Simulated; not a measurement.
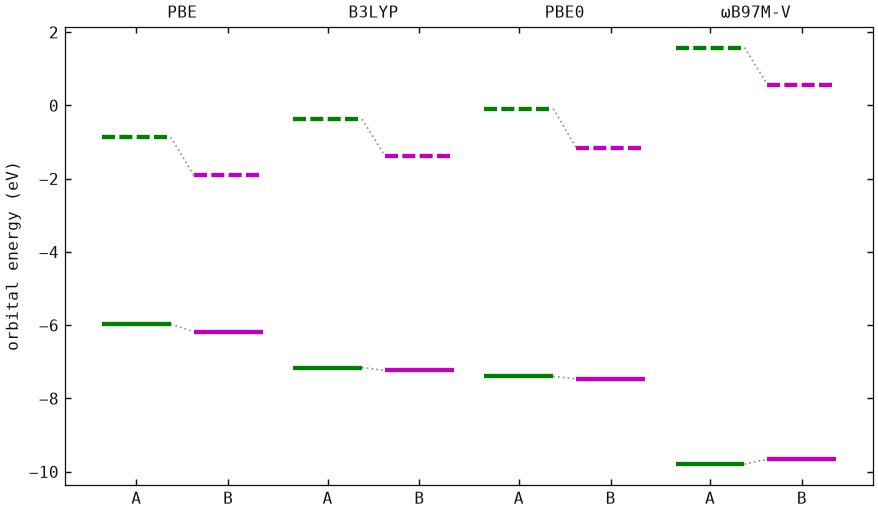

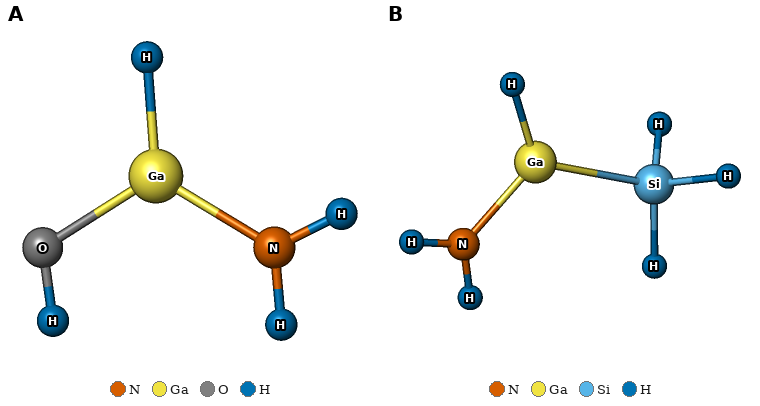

One change: A, GaNH₄O (SMILES [NH2][GaH][OH]), becomes B, GaSiNH₆ (SMILES [NH2][GaH][SiH3]). OH on Ga is replaced by SiH₃. HOMO (solid) and LUMO (dashed) computed in def2-TZVPP at PBE0-D4/def2-TZVP geometries, both minima by their frequencies, gas phase. Empty levels above zero depend strongly on the basis.

Q: What does the change do to HOMO and LUMO?

A: PBE: the HOMO falls by 0.21 eV, the LUMO falls by 1.05 eV, and the separation goes from 5.11 to 4.26 eV. B3LYP: the HOMO falls by 0.08 eV, the LUMO falls by 1.01 eV, and the separation goes from 6.78 to 5.86 eV. PBE0: the HOMO falls by 0.07 eV, the LUMO falls by 1.07 eV, and the separation goes from 7.31 to 6.31 eV. ωB97M-V: the HOMO rises by 0.14 eV, the LUMO falls by 1.01 eV, and the separation goes from 11.38 to 10.23 eV.

Q: Do the functionals agree on the effect?

A: Not on every direction; the HOMO shift lies between −0.21 and 0.14 eV and the LUMO shift between −1.07 and −1.01 eV, while the separations themselves differ by up to 6.3 eV between functionals.
